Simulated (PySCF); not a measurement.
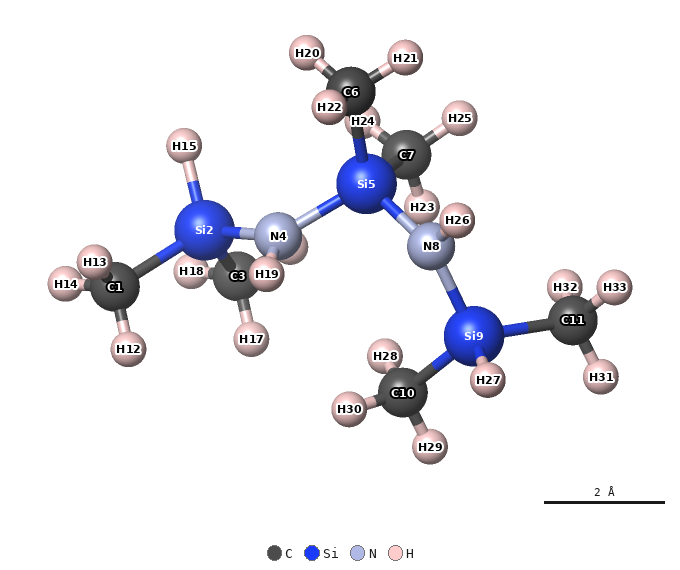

**Figure 1.** The input geometry (ball-and-stick view, seen at a tilt; atoms are numbered from 1 in the order of the input). Bond lengths as drawn: C–H 1.08 to 1.09 Å, C–Si 1.90 to 1.91 Å, H–N 1.01 Å, H–Si 1.48 Å and N–Si 1.73 to 1.74 Å.

**C$_{6}$H$_{22}$N$_{2}$Si$_{3}$: NMR shielding calculation**

- system: C$_{6}$H$_{22}$N$_{2}$Si$_{3}$, SMILES C[SiH](C)N[Si](C)(C)N[SiH](C)C
- method: GIAO WP04/6-31G* NMR shielding, non-relativistic, gas phase (PySCF 2.14.0)

The geometry comes from this level: GFN2-xTB. Figures and captions count atoms from 1; the log counts them from 0 in places.

### Input
```
{"job": {"xc": "WP04", "basis": "6-31G*", "kind": "nmr", "pop": false}, "charge": 0, "multiplicity": 1}
C      3.443682     1.625121     1.073783
Si     2.523260     0.163043     0.282295
C      2.545712     0.355020    -1.611816
N      0.911234     0.179821     0.917360
Si    -0.352297    -1.014247     0.888560
C     -0.267014    -2.142034     2.419422
C     -0.187395    -2.044839    -0.698766
N     -1.861359    -0.149129     0.972176
Si    -2.590530     0.949155    -0.161071
C     -1.234212     1.915752    -1.065567
C     -3.676706     0.028468    -1.428021
H      2.988259     2.575264     0.810321
H      3.447122     1.550434     2.156417
H      4.476995     1.657439     0.744731
H      3.171653    -1.110485     0.647915
H      1.988749    -0.441431    -2.094101
H      2.104044     1.298463    -1.921271
H      3.559639     0.326690    -2.000336
H      0.670588     0.999189     1.451091
H      0.693997    -2.642344     2.467877
H     -1.036489    -2.907142     2.402129
H     -0.386212    -1.574035     3.336386
H     -0.344812    -1.431401    -1.579305
H      0.800359    -2.486880    -0.774191
H     -0.914659    -2.850497    -0.725920
H     -2.496214    -0.498375     1.670781
H     -3.431684     1.851486     0.650903
H     -0.517813     1.242331    -1.523240
H     -1.650814     2.546034    -1.845522
H     -0.685496     2.554317    -0.381992
H     -4.165264     0.717479    -2.110256
H     -3.088687    -0.663829    -2.024097
H     -4.454573    -0.547017    -0.934758
```

The first line tells a small driver script what to run in PySCF; the rest is the geometry in Å.

Run as:
```bash
OMP_NUM_THREADS=1 python <driver script> task.json out
```

### The program's output
```
coarse grid: 27152 points
cycle   1  E = -1238.4512039099  dE =  5.548e-01  |g| = 1.405e+00  |ddm| = 4.999e+00
cycle   2  E = -1238.0750875436  dE =  3.761e-01  |g| = 1.831e+00  |ddm| = 2.902e+00
cycle   3  E = -1238.9180216884  dE = -8.429e-01  |g| = 2.370e-01  |ddm| = 1.916e+00
cycle   4  E = -1238.9313603478  dE = -1.334e-02  |g| = 5.329e-02  |ddm| = 2.620e-01
cycle   5  E = -1238.9320646783  dE = -7.043e-04  |g| = 1.063e-02  |ddm| = 5.827e-02
cycle   6  E = -1238.9321014000  dE = -3.672e-05  |g| = 1.973e-03  |ddm| = 1.666e-02
cycle   7  E = -1238.9321023694  dE = -9.694e-07  |g| = 5.947e-04  |ddm| = 2.599e-03
final grid: 243200 points
cycle   8  E = -1238.7670493903  dE = -5.752e-05  |g| = 1.448e-02  |ddm| = 4.023e-02
cycle   9  E = -1238.7670189296  dE =  3.046e-05  |g| = 1.832e-02  |ddm| = 2.932e-02
cycle  10  E = -1238.7671049858  dE = -8.606e-05  |g| = 9.027e-04  |ddm| = 1.582e-02
cycle  11  E = -1238.7671051543  dE = -1.685e-07  |g| = 3.599e-04  |ddm| = 1.069e-03
cycle  12  E = -1238.7671051833  dE = -2.893e-08  |g| = 7.057e-05  |ddm| = 3.881e-04
cycle  13  E = -1238.7671051847  dE = -1.483e-09  |g| = 1.764e-05  |ddm| = 1.068e-04
cycle  14  E = -1238.7671051848  dE = -6.958e-11  |g| = 6.392e-06  |ddm| = 1.977e-05
```

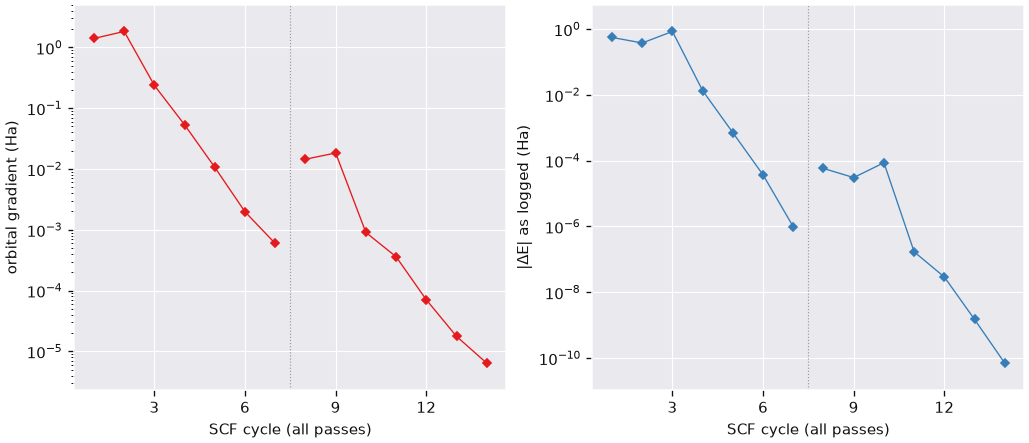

**Figure 2.** Convergence of the self-consistent field: orbital gradient and size of the energy change against the SCF cycle. The dotted line marks the change from a coarse to the final integration grid. The first 7 cycles use a coarse grid, the final grid takes over at cycle 8, and the field converges after 14 cycles in all.

```
converged SCF energy = -1238.7671051848

GIAO shielding tensors (ppm)
atom      isotropic    diamagn.    paramagn.     s11        s22        s33       span
  0 C      186.409     251.011     -64.603    179.520    186.756    192.951     13.430
  1 Si     418.415     883.715    -465.299    385.540    426.856    442.850     57.311
  2 C      183.173     255.307     -72.134    175.288    184.057    190.175     14.886
  3 N      227.410     333.163    -105.753    196.182    232.009    254.039     57.857
  4 Si     410.668     884.682    -474.014    397.215    404.501    430.288     33.073
  5 C      183.503     252.926     -69.423    177.547    180.144    192.818     15.271
  6 C      182.670     258.271     -75.601    178.048    182.392    187.570      9.522
  7 N      229.476     326.131     -96.655    208.518    234.233    245.677     37.159
  8 Si     413.859     883.035    -469.176    380.201    421.910    439.467     59.266
  9 C      185.111     257.301     -72.190    178.542    186.165    190.627     12.085
 10 C      182.756     251.409     -68.653    174.646    182.209    191.413     16.766
 11 H       32.612      32.684      -0.072     28.658     31.755     37.421      8.763
 12 H       32.597      30.614       1.982     28.142     30.883     38.766     10.624
 13 H       32.717      28.268       4.449     28.365     29.904     39.882     11.516
 14 H       28.068      33.158      -5.089     24.440     27.027     32.737      8.297
 15 H       32.417      36.125      -3.708     27.893     32.271     37.087      9.194
 16 H       32.447      35.244      -2.797     29.111     31.377     36.853      7.742
 17 H       32.813      30.565       2.248     28.490     29.908     40.041     11.552
 18 H       32.796      39.379      -6.583     25.769     32.651     39.967     14.197
 19 H       32.564      32.022       0.542     28.387     31.197     38.106      9.719
 20 H       32.865      31.122       1.743     28.786     30.768     39.040     10.254
 21 H       32.718      31.974       0.744     29.087     30.712     38.355      9.268
 22 H       32.473      38.889      -6.416     30.253     30.952     36.215      5.962
 23 H       32.476      35.582      -3.106     28.741     31.079     37.609      8.869
 24 H       32.604      33.664      -1.060     29.346     29.846     38.619      9.273
 25 H       32.864      32.317       0.547     24.583     31.472     42.537     17.954
 26 H       28.190      30.960      -2.770     24.684     26.046     33.840      9.155
 27 H       32.051      40.176      -8.125     27.938     30.608     37.605      9.666
 28 H       32.724      32.453       0.270     28.146     30.165     39.860     11.714
 29 H       32.455      36.670      -4.214     28.332     31.530     37.504      9.172
 30 H       32.805      29.102       3.702     28.472     30.157     39.785     11.313
 31 H       32.521      33.881      -1.360     28.323     32.549     36.692      8.369
 32 H       32.592      29.631       2.961     28.690     30.503     38.584      9.894
```

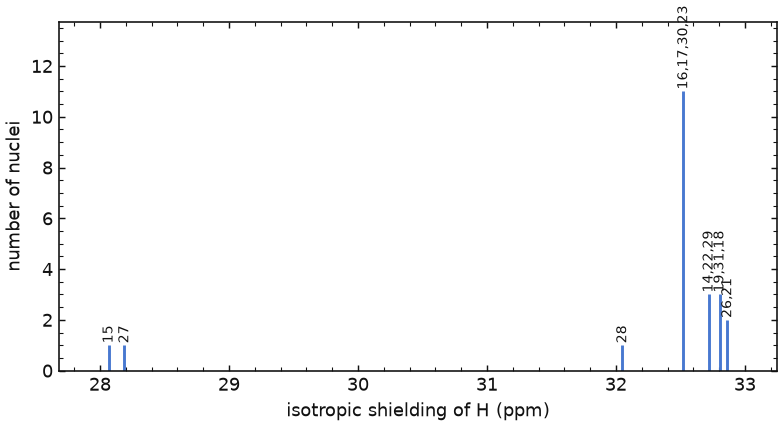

**Figure 3.** Isotropic shieldings of the hydrogen nuclei in this fixed geometry, labelled by atom number; shielding grows to the right, so chemical shift grows to the left. The least shielded is H15 (28.1 ppm), the most shielded H21 (32.9 ppm).

### Key numbers

| quantity | value |
| --- | --- |
| outcome | converged |
| total energy | −1238.767105 hartree |
| HOMO | −7.58 eV |
| LUMO | 0.11 eV |
| dipole moment | 0.32 D |
| isotropic shielding, C | 182.7 to 186.4 ppm |
| isotropic shielding, Si | 410.7 to 418.4 ppm |
| isotropic shielding, N | 227.4 to 229.5 ppm |
| isotropic shielding, H | 28.1 to 32.9 ppm |
| hardware | 1 CPU thread, shared host |
| wall time | 59 s |
| peak memory | 1.4 GiB |

Hardware: one thread of Arm Neoverse V1. The machine was shared with other jobs.
